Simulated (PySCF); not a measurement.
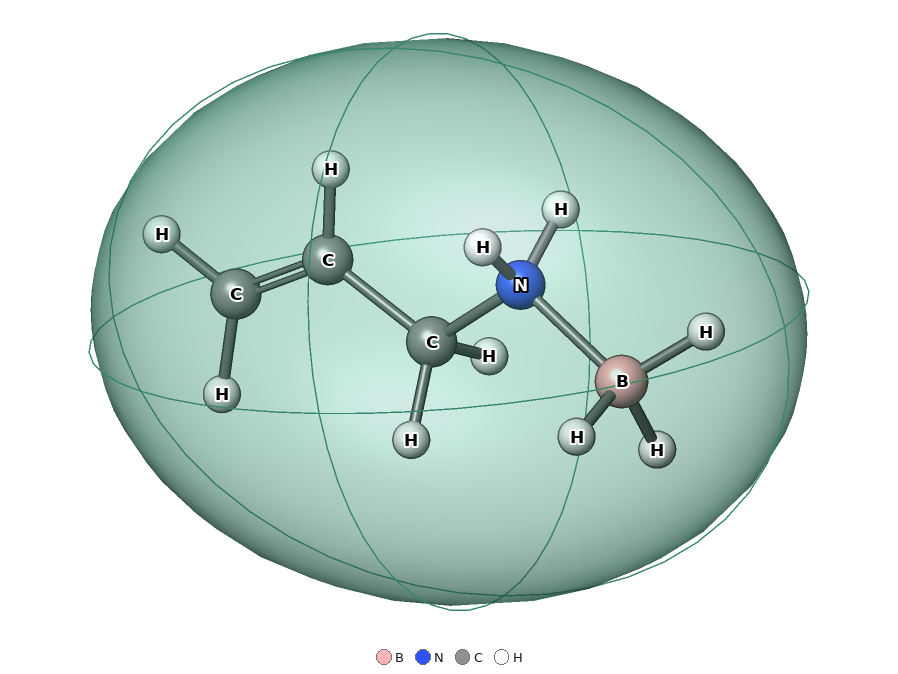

The ellipsoid shows the static dipole polarisability: its half-axes are proportional to the principal values. Geometry: a frame of a GFN2-xTB molecular-dynamics simulation, not a minimum. Method: PBE0/def2-SVPD (PySCF 2.14.0).

How large and how anisotropic is the polarisability?

Principal values 52.9, 61.3, 83.6 bohr³; mean 65.9 bohr³ (9.77 Å³); anisotropy 27.5 bohr³, so the longest axis is 1.58 times the shortest.

The TDDFT PBE0/def2-SVPD run behind this (15 atoms in its input) took 33 s of wall time on one thread of Arm Neoverse N1, with a peak memory of 0.75 GiB. The host was shared, so the time is rough.
